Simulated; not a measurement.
**BiTeI: Wannier-function calculation**

BiTeI (slab, 3 atoms in the cell), computed with maximally localised Wannier functions of PBE with spin-orbit coupling bands, plane waves, PAW.

The run did not end well. The geometry comes from this level: r2SCAN. It belongs to a series of runs on one base structure; here: all s p, disentangled. Figures and captions count atoms from 1; the log counts them from 0 in places.

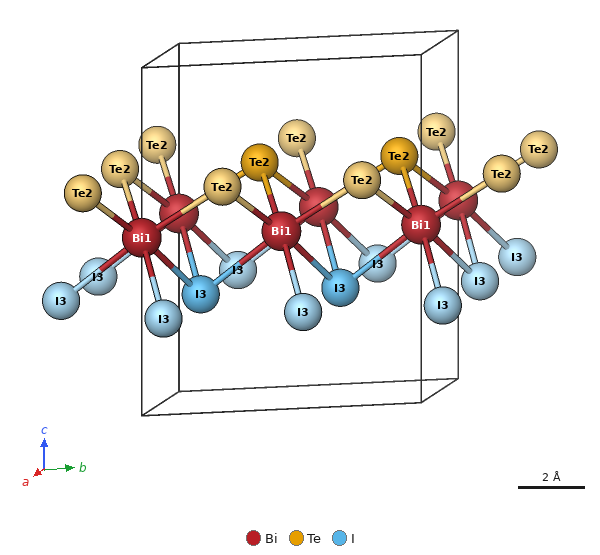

**Figure 1.** The structure as given in the input (ball-and-stick view of the 1 × 2 repeat of the cell, with the vacuum cut short, seen slightly off an axis; neighbours outside the cell are drawn fainter; atoms are numbered from 1 in the order of the input). Near neighbours in the crystal (not all of them lie inside the picture): Bi has 3 I at 3.27 Å and 3 Te at 3.05 Å; Te has 3 Bi at 3.05 Å; I has 3 Bi at 3.27 Å.

Input file
```yaml
crystal:
  lattice:
    - [4.4018411443, 0.0, 0.0]
    - [-2.2009205721, 3.8121062544, 0.0]
    - [0.0, 0.0, 30.7952756536]
  atoms:
    - { symbol: Bi, position: [0.0, 0.0, 0.2962930914] }
    - { symbol: Te, position: [0.3333333333, 0.6666666667, 0.3512277725] }
    - { symbol: I, position: [0.6666666667, 0.3333333333, 0.2292369967] }
  periodic: [true, true, false]
kpoints:
  mp_grid: { grid: [6, 6, 1] }
  band_path:
    path:
      - [0, 0, 0]
      - [0.5, 0, 0]
      - [0.3333333333333, 0.3333333333333, 0]
      - [0, 0, 0]
    npoints: 10
hamiltonian:
  xc: pbe
scf:
  occupations: { method: fixed }
  n_extra_bands: 24
magnetization:
  noncollinear: true
  spin_orbit: true
output:
  forces: false
  stress: false
  eigenvalues: true
  wannier:
    kmesh: [6, 6, 1]
    projections:
      - { species: I, l: s, shell: 5 }
      - { species: I, l: p, shell: 5 }
      - { species: Te, l: s, shell: 5 }
      - { species: Te, l: p, shell: 5 }
      - { species: Bi, l: s, shell: 6 }
      - { species: Bi, l: p, shell: 6 }
    minimise: true
    write_hr: true
    conv_tol: 1.0e-08
    max_iter: 3000
    disentanglement: { window: [-31.7, 11.02], frozen_window: [-13.7, -3.48] }
  write_density: true
  write_potential: true
  elf: true
  volumetric_format: npy
```

Machine: 4 threads of Arm Neoverse V2, 24 GiB of memory available, shared host.

Command:
```bash
dft run input.yaml --threads 4 --pin off --max-ram 5529MiB --backend cpu --events-out ev --progress --plain --runs-dir out
```

Output
```
scf.n_extra_bands = 24 over 48 filled bands (N_el = 48.0): the run solves 72 bands
Engine: dft, aarch64-unknown-linux-gnu
Pseudopotentials: kind: paw_fr
Pseudopotential: Bi, paw_fr, valence charge 15, recommended cutoff 420 eV (normal), Bi.paw#standard-fr
Pseudopotential: Te, paw_fr, valence charge 16, recommended cutoff 420 eV (normal), Te.paw#standard-fr
Pseudopotential: I, paw_fr, valence charge 17, recommended cutoff 420 eV (normal), I.paw#standard-fr
Functional definition: PBE
  parameter kappa = 0.804
  parameter beta = 0.06672455060314922
  exchange = pbe_x(kappa = kappa, mu = beta*pi^2/3)
  correlation = pbe_c(beta = beta)
non-collinear run that drives no moment, with spin-orbit: no starting moment large enough to seed its density (crystal.atoms[].spin), no starting occupations that ask for one, no magnetisation constraint and no magnetic field, so the semilocal B_xc is pinned to zero
Crystal: 3 atoms, lattice volume = 516.754 Å³
Basis set: ecut = 420 eV, 10189 PW (Γ)
Bands: 72, of which v1, the nominal top of the filled ones, is band 48 counted from 1 (47 counted from 0)
Symmetry: 6 space group operations + 6 with time reversal
Magnetic group: BNS 156.50 (UNI 1280), of the structure as read, at distance tolerance 8.0e-5 Å
k-points: 7 of 36 (time reversal used)
Projection manifold: j_resolved (fully-relativistic pseudo-atomic orbitals)
Non-local potential: Bi, projectors of the file, l = 0: 2, l = 1: 4, l = 2: 4, l = 3: 4
Non-local potential: Te, projectors of the file, l = 0: 2, l = 1: 4, l = 2: 4, l = 3: 4
Non-local potential: I, projectors of the file, l = 0: 2, l = 1: 4, l = 2: 4, l = 3: 4
PAW form: soft (Blöchl's): semilocal exchange-correlation on the pseudo side does not see the compensation charge
PAW one-centre angular grid: Bi, 590 points (default); XC on 96 Gauss nodes
PAW one-centre angular grid: Te, 590 points (default); XC on 64 Gauss nodes
PAW one-centre angular grid: I, 590 points (default); XC on 96 Gauss nodes
Initial density: superposition of atomic densities (neutral atoms: chi_scale 0, normalization atom)
Initial wavefunctions: pseudopotential atomic-orbital guess
Functional: x = pbe(κ = 0.804, μ = 0.2195149727645171), c = pbe(β = 0.06672455060314922)
iter 1 solved again at ethr=1.68e-3 eV; its pass at ethr=3.10e-3 eV (dr2=8.07e-1 eV) is discarded
SCF iter   1: F=—  HF=-26938.122371 eV  |F-HF|=—  |Δ(HF+E_count)|=         —  Δρ=7.67e-3  dr2=7.95e-1  dr2_m=0.00e0 (ungated)  ethr=1.68e-3  |M|=0.00e0 ∫|m|=0.00e0 μB  |m|>n=0.0e0 m-floor=0.0e0 τ_xc=0.0e0  β_m=0.30  ⟨swp⟩=1.1  Hψ=2538  notcnv=0  defer=134
preconditioner: auto → Resta (q_TF=auto, 1.836 Å⁻¹)  ε∞=1.3  [insulator: Δε(μ)=0.930 eV  Ē_g=12.248 eV  n_scr=58 (ndim 8)  ℏωp=6.9 eV  f_vac=0.748  ε∞_Penn≈1.3  vacuum switching on, ρ_ref=1.1e-2 e/Å³]
spin=Noncollinear: Resta preconditioning applied to the charge; magnetization (m_x, m_y, m_z) channels mix plain (no charge-response kernel on spin).
SCF iter   2: F=—  HF=-26937.968441 eV  |F-HF|=—  |Δ(HF+E_count)|=   1.54e-1  Δρ=4.36e-3  dr2=1.72e-1  dr2_m=0.00e0 (ungated)  ethr=1.66e-3  |M|=0.00e0 ∫|m|=0.00e0 μB  |m|>n=0.0e0 m-floor=0.0e0 τ_xc=0.0e0  β_m=0.33  ⟨swp⟩=3.6  Hψ=598  notcnv=0  defer=140
SCF iter   3: F=—  HF=-26937.978904 eV  |F-HF|=—  |Δ(HF+E_count)|=   1.05e-2  Δρ=3.20e-3  dr2=3.43e-1  dr2_m=0.00e0 (ungated)  ethr=3.59e-4  |M|=0.00e0 ∫|m|=0.00e0 μB  |m|>n=0.0e0 m-floor=0.0e0 τ_xc=0.0e0  β_m=0.28  ⟨swp⟩=3.9  Hψ=730  notcnv=0  defer=140
SCF iter   4: F=—  HF=-26937.957087 eV  |F-HF|=—  |Δ(HF+E_count)|=   2.18e-2  Δρ=2.30e-3  dr2=6.69e-2  dr2_m=0.00e0 (ungated)  ethr=3.59e-4  |M|=0.00e0 ∫|m|=0.00e0 μB  |m|>n=0.0e0 m-floor=0.0e0 τ_xc=0.0e0  β_m=0.30  ⟨swp⟩=3.9  Hψ=522  notcnv=0  defer=140
SCF iter   5: F=—  HF=-26937.954941 eV  |F-HF|=—  |Δ(HF+E_count)|=   2.15e-3  Δρ=9.63e-4  dr2=4.43e-3  dr2_m=0.00e0 (ungated)  ethr=1.39e-4  |M|=0.00e0 ∫|m|=0.00e0 μB  |m|>n=0.0e0 m-floor=0.0e0 τ_xc=0.0e0  β_m=0.42  ⟨swp⟩=2.4  Hψ=546  notcnv=0  defer=140
SCF iter   6: F=—  HF=-26937.955834 eV  |F-HF|=—  |Δ(HF+E_count)|=   8.93e-4  Δρ=2.17e-4  dr2=2.81e-4  dr2_m=0.00e0 (ungated)  ethr=9.22e-6  |M|=0.00e0 ∫|m|=0.00e0 μB  |m|>n=0.0e0 m-floor=0.0e0 τ_xc=0.0e0  β_m=0.53  ⟨swp⟩=3.7  Hψ=767  notcnv=0  defer=140
SCF iter   7: F=—  HF=-26937.955930 eV  |F-HF|=—  |Δ(HF+E_count)|=   9.58e-5  Δρ=5.97e-5  dr2=1.17e-5  dr2_m=0.00e0 (ungated)  ethr=5.85e-7  |M|=0.00e0 ∫|m|=0.00e0 μB  |m|>n=0.0e0 m-floor=0.0e0 τ_xc=0.0e0  β_m=0.57  ⟨swp⟩=2.1  Hψ=572  notcnv=0  defer=140
SCF iter   8: F=—  HF=-26937.956051 eV  |F-HF|=—  |Δ(HF+E_count)|=   1.21e-4  Δρ=1.07e-5  dr2=9.75e-7  dr2_m=0.00e0 (ungated)  ethr=2.44e-8  |M|=0.00e0 ∫|m|=0.00e0 μB  |m|>n=0.0e0 m-floor=0.0e0 τ_xc=0.0e0  β_m=0.59  ⟨swp⟩=3.1  Hψ=1001  notcnv=0  defer=140
SCF iter   9: F=-26937.956051 eV  HF=-26937.956051 eV  |F-HF|=2.77e-8  |Δ(HF+E_count)|=   1.78e-7  Δρ=3.15e-6  dr2=4.45e-8  dr2_m=0.00e0 (ungated)  ethr=2.08e-10  |M|=0.00e0 ∫|m|=0.00e0 μB  |m|>n=0.0e0 m-floor=0.0e0 τ_xc=0.0e0  ⟨swp⟩=34.7  Hψ=6070  notcnv=0
SCF 1 converged in 9 iterations: F = -26937.956051 eV  dr2 = 4.45e-8
  greatest PAW one-centre occupation: 0.998 electrons in one spin orbital (limit 2), on the I atom at site 2 (counted from 0), in its partial waves of l = 2
```

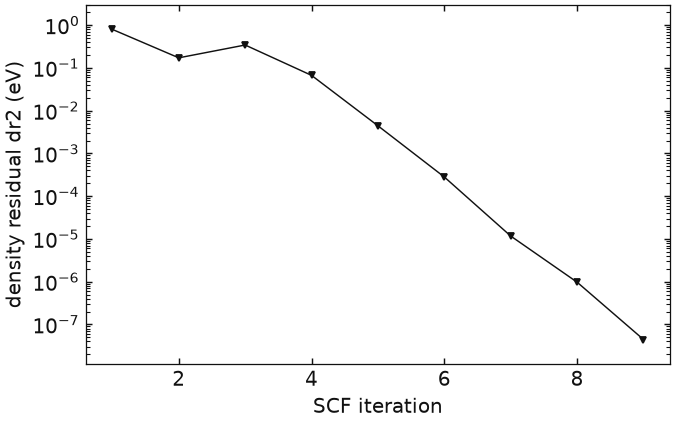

**Figure 2.** Convergence of the self-consistent field: density residual dr2 against the SCF iteration. The residual falls almost steadily, with no more than small rises. The field converged; the run failed or was cut off later.

```
NSCF: frozen V_eff on 31 k-points
NSCF: frozen V_eff on 9 k-points
the Wannier pass solved 9 of the 36 points of its mesh, and has the states at the others by symmetry: states obtained by the crystal's operations at points that were solved too leave a residual of 3.68e-13 eV (read by the count's bands and the next), within 5.56e-6 eV
NSCF: frozen V_eff on 9 k-points
the Wannier pass solved 9 of the 36 points of its mesh, and has the states at the others by symmetry: states obtained by the crystal's operations at points that were solved too leave a residual of 7.35e-13 eV (read by the count's bands and the next), within 5.56e-6 eV
NSCF: frozen V_eff on 9 k-points
WARN: the run was ended behind the SCF: a stop ahead of an NSCF pass. The result of record stands; what else was asked for is given out only as far as it was finished by then, or is formed of that. The run will not end as completed
SCF converged after 9 iterations
Magnetization: |M| = 0.0000 μB,  M = (+0.0000, +0.0000, +0.0000) μB
Absolute magnetization: 0.0000 μB (∫|m|)
  site 0: m = (+0.0000, +0.0000, +0.0000) μB, |m| = 0.0000 μB  (R = 1.26 Å)
  site 1: m = (+0.0000, +0.0000, +0.0000) μB, |m| = 0.0000 μB  (R = 1.26 Å)
  site 2: m = (+0.0000, +0.0000, +0.0000) μB, |m| = 0.0000 μB  (R = 1.35 Å)
Free energy (F): -26937.956051 eV
Harris-Foulkes:  -26937.956051 eV  (|F-HF|=2.77e-8)
Internal energy: -26937.956051 eV  (E = F + TS)
E sigma→0 (E₀):  -26937.956051 eV
Fermi energy:    -5.698335 eV
--- Per-component energies (eV) ---
  E_band       = -1378.159912
  E_kinetic    = 671.380350
  E_local      = -77133.141236  (includes V_loc(G=0)·N_el)
  E_nonlocal   = 162.095604
  E_hartree    = 38190.773887
  E_xc         = -404.187068
  E_vxc        = -376.924837  (∫ρ·V_xc dr)
  E_paw        = -20189.829166  (= ΣΔE_a)
  E_vpaw       = -1083.109100  (= ΣTr[D̂ρ^β])
  E_aug_tail   = -0.000559  (compensation charges beyond the density's cutoff)
  E_ewald      = 31764.952136
  E_smearing   = -0.000000  (= −TS)
  E_closure    = 0.000000  (closes the sum)
  Σ components = -26937.956051   (vs F -26937.956051, Δ=0.00e0)
--- Band table (eV; the first three rows and the last of 7) ---
  k-point 0: bands = ["-50.7140", "-50.7140", "-50.6885", "-50.6885", "-49.0038", "-49.0038", "-48.9930", "-48.9930", "-48.9706", "-48.9706", "-42.4452", "-42.4452", "-42.4223", "-42.4223", "-40.9854", "-40.9854", "-40.9662", "-40.9662", "-40.9552", "-40.9552", "-29.7043", "-29.7043", "-29.7002", "-29.7002", "-26.7230", "-26.7230", "-26.7140", "-26.7140", "-26.7117", "-26.7117", "-18.2137", "-18.2137", "-16.9130", "-16.9130", "-13.6919", "-13.6919", "-7.9774", "-7.9774", "-6.9872", "-6.9872", "-6.6927", "-6.6927", "-6.3742", "-6.3742", "-6.0169", "-6.0169", "-5.8856", "-5.8856", "-4.9830", "-4.9830", "-3.4623", "-3.4623", "-2.9065", "-2.9065", "-0.7499 (-0.7535°)", "-0.7499 (-0.7535°)", "-0.3003 (-0.3078°?)", "-0.3003 (-0.3078°?)", "0.3812", "0.3812", "0.7012", "0.7012", "0.8613", "0.8613", "1.4621", "1.4621", "1.5817", "1.5817", "1.6208", "1.6208", "1.9715", "1.9715"]
  k-point 1: bands = ["-50.7140", "-50.7140", "-50.6885", "-50.6885", "-49.0038", "-49.0037", "-48.9930", "-48.9930", "-48.9706", "-48.9706", "-42.4451", "-42.4451", "-42.4223", "-42.4222", "-40.9852", "-40.9852", "-40.9662", "-40.9662", "-40.9551", "-40.9551", "-29.7038", "-29.7038", "-29.7005", "-29.7000", "-26.7228", "-26.7217", "-26.7153", "-26.7151", "-26.7106", "-26.7105", "-18.0279", "-18.0269", "-16.8049", "-16.8002", "-13.9089", "-13.8940", "-8.5169", "-8.1551", "-7.9553", "-7.6656", "-7.0302", "-6.9881", "-6.8215", "-6.7957", "-6.2634", "-6.2173", "-5.7582", "-5.6983", "-4.4027", "-4.3238", "-2.9957", "-2.9544", "-2.6332", "-2.5872", "-0.4663 (-0.4698°)", "-0.4595 (-0.4631°)", "-0.0465 (-0.0501°)", "-0.0225 (-0.0272°?)", "0.3283", "0.3513", "0.6993", "0.7147", "1.0824", "1.1005", "1.2863", "1.3317", "1.7359", "1.7683", "1.9561", "1.9660", "2.1871", "2.2192"]
  k-point 2: bands = ["-50.7140", "-50.7140", "-50.6884", "-50.6884", "-49.0037", "-49.0037", "-48.9930", "-48.9930", "-48.9705", "-48.9705", "-42.4449", "-42.4449", "-42.4222", "-42.4222", "-40.9849", "-40.9849", "-40.9663", "-40.9663", "-40.9550", "-40.9549", "-29.7030", "-29.7029", "-29.7004", "-29.7000", "-26.7243", "-26.7230", "-26.7157", "-26.7155", "-26.7075", "-26.7073", "-17.5710", "-17.5678", "-16.5245", "-16.5160", "-14.5288", "-14.5170", "-9.2587", "-9.1391", "-8.4521", "-8.4188", "-7.5687", "-7.5455", "-7.1780", "-6.9571", "-6.4615", "-6.4221", "-6.1489", "-6.1430", "-3.9544", "-3.8416", "-2.6236", "-2.5243", "-2.1606", "-2.1587", "-0.5132 (-0.5131°)", "-0.5082 (-0.5082°)", "0.3791 (0.3765°)", "0.4134 (0.4105°)", "0.7966 (0.7860°)", "0.8261 (0.8155°)", "1.4762", "1.5166", "1.7588", "1.7612", "1.9227", "1.9320", "2.5631", "2.5717", "2.7045", "2.7089", "2.9338", "2.9379"]
  k-point 6: bands = ["-50.7140", "-50.7140", "-50.6884", "-50.6884", "-49.0037", "-49.0037", "-48.9930", "-48.9930", "-48.9704", "-48.9704", "-42.4448", "-42.4447", "-42.4222", "-42.4222", "-40.9847", "-40.9846", "-40.9663", "-40.9662", "-40.9548", "-40.9548", "-29.7027", "-29.7014", "-29.7005", "-29.7005", "-26.7221", "-26.7213", "-26.7187", "-26.7160", "-26.7068", "-26.7065", "-17.1731", "-17.1637", "-15.7557", "-15.7477", "-15.6288", "-15.5870", "-9.5151", "-9.1229", "-9.0574", "-8.8415", "-8.7581", "-8.5715", "-7.0106", "-6.9228", "-6.8436", "-6.7453", "-6.2174", "-6.2067", "-3.4403", "-3.1271", "-2.5165", "-2.0395", "-1.8650", "-1.8498", "0.9239", "0.9709", "1.2807 (1.2807°)", "1.3610 (1.3610°)", "1.4084 (1.4084°)", "1.4856 (1.4856°)", "1.7768 (1.7768°)", "1.8305 (1.8305°)", "2.0529 (2.0527°)", "2.1540 (2.1540°)", "2.2047 (2.2044°)", "2.2086 (2.2085°)", "2.6876 (2.6839°)", "2.7156 (2.7116°)", "3.0078", "3.0081", "3.0835", "3.0839"]
  ° read free of the cell's end (the report's vacuum.weakly_bound_levels)
  °? not known for the slab's own: over its row's bound_up_to_ev there, or no deeper under its free states than its continued_xc_part_ev in size
Error: SIGTERM received: cancelled by the caller ahead of an NSCF pass, in an analysis behind the self-consistent cycle: that cycle's result was reported, and what else the deck asks for behind it is given out only as far as it was finished by then, or is formed of that: a resume of the run directory makes the rest
```

What the run reported

| quantity | value |
| --- | --- |
| outcome | stopped at the time limit |
| electrons treated | 48 |
| free energy | −26937.9561 eV |
| Fermi energy | −5.698 eV |
| gap on the k-point mesh | 0.72 eV |
| net moment of the cell | 0.00 μB |
| integrated absolute moment | 0.00 μB |
| wall time | 3.3 min (CPU time 13 min) |
| peak memory | 2.7 GiB |

What went wrong

The run was cut off by its time limit, so the output is incomplete. Warnings of the run: an analysis step after the SCF failed.
